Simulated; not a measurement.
Single-point calculation of TiO2

TiO2 (P4₂/mnm, 6 atoms in the cell), set up with DFT, PBE, plane waves, PAW.

The structure was built on a prototype by a generator; it need not be a known phase.

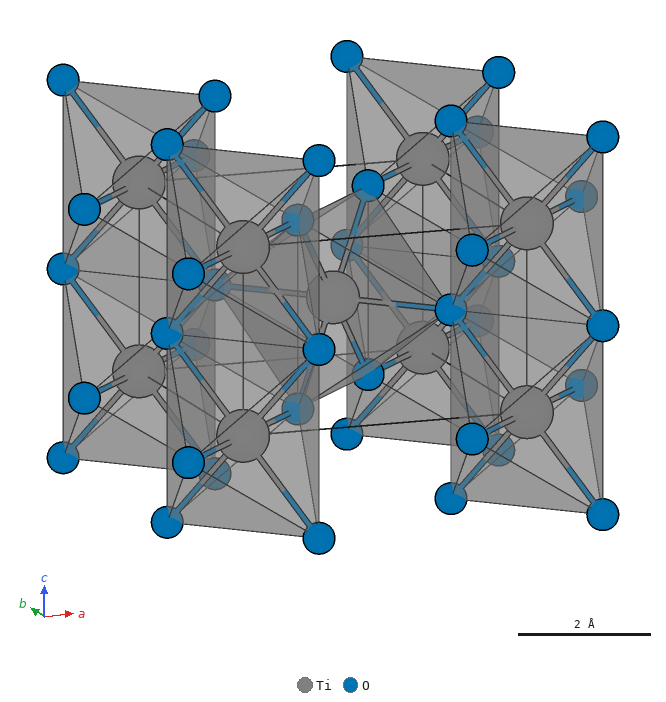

**Figure 1.** The structure as given in the input (polyhedral view of the cell of the calculation, seen slightly off an axis; polyhedra are completed across the faces of the cell). An atom can appear more than once, as a periodic image.

Input
```yaml
crystal:
  lattice:
    - [4.600162275645, -5.57550320161e-35, 0.0]
    - [-5.57550320161e-35, 4.600162275645, 0.0]
    - [0.0, 0.0, 2.951077228387]
  atoms:
    - { symbol: Ti, position: [3.539883727523e-20, -1.966602070846e-21, 0.0] }
    - { symbol: Ti, position: [0.5, 0.5, 0.5] }
    - { symbol: O, position: [0.3043388830747, 0.3043388830747, 0.0] }
    - { symbol: O, position: [0.8043388830747, 0.1956611169253, 0.5] }
    - { symbol: O, position: [0.1956611169253, 0.8043388830747, 0.5] }
    - { symbol: O, position: [0.6956611169253, 0.6956611169253, 0.0] }
basis:
  ecutwfc: 420
  ecutrho_ratio: 4
kpoints:
  mp_grid: { grid: [6, 6, 8], kspacing: 0.3 }
hamiltonian:
  xc: pbe
scf:
  occupations: { method: gaussian, width: 0.05 }
  max_iter: 50
output:
  forces: true
  stress: true
```

Run as:
```bash
dft run input.yaml --threads 4 --pin off --max-ram 8192MiB --backend cpu --events-out ev --progress --plain --runs-dir out
```

The program's output
```
Error: invalid value for `kpoints.mp_grid.kspacing`: mutually exclusive with `grid` — set one or the other
```

Outcome

```csv
quantity,value
outcome,refused by the program
space group (tolerance 0.01 Å),P4₂/mnm (136)
hardware,"4 threads of Arm Neoverse V2, 24 GiB of memory available, shared host"
```

What went wrong

The input was spoiled on purpose: a mesh with a zero or a mesh and a spacing (`kpoints.mp_grid.kspacing`). The program refused the input: “invalid value for `kpoints.mp_grid.kspacing`: mutually exclusive with `grid` — set one or the other”

Time and hardware: the run behind this (6 atoms in its input) lasted 0.06 s of wall time on 4 threads of Arm Neoverse V2. The machine was shared with other jobs. The program was a development build.
